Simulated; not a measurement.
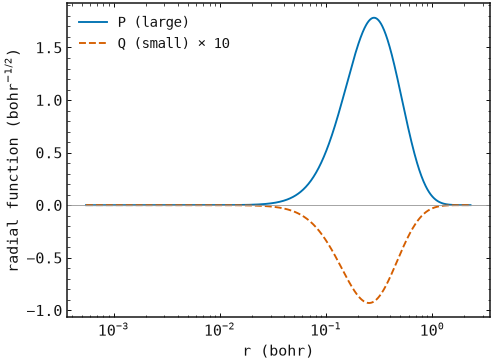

The uranium ion U²⁷⁺ in the configuration [Kr] 4d10 4f14 5s2 5p3 (5p1/2: 2, 5p3/2: 1). Method: Dirac Kohn-Sham, LDA (Slater exchange, Perdew-Wang correlation), spin-unpolarised, spherical densities, finite nucleus; computed with the in-house radial solver.

The plot shows the large and small radial components of one occupied spinor.

Q: Which spinor (n, l, j) is it?

Answer: It is 4f7/2. The spinor has κ = −4: the large component has l = 3 and 0 radial nodes, the small one has l = 4. The small component carries 0.25 % of the norm; ⟨r⟩ = 0.347 bohr and the eigenvalue is −1045 eV. The nodes of P give n − l − 1 and its extent picks the shell; Q has as many nodes as P for κ < 0 and one more for κ > 0.

Time and hardware: the run behind this took 0.14 s of wall time on one thread (processor not recorded).
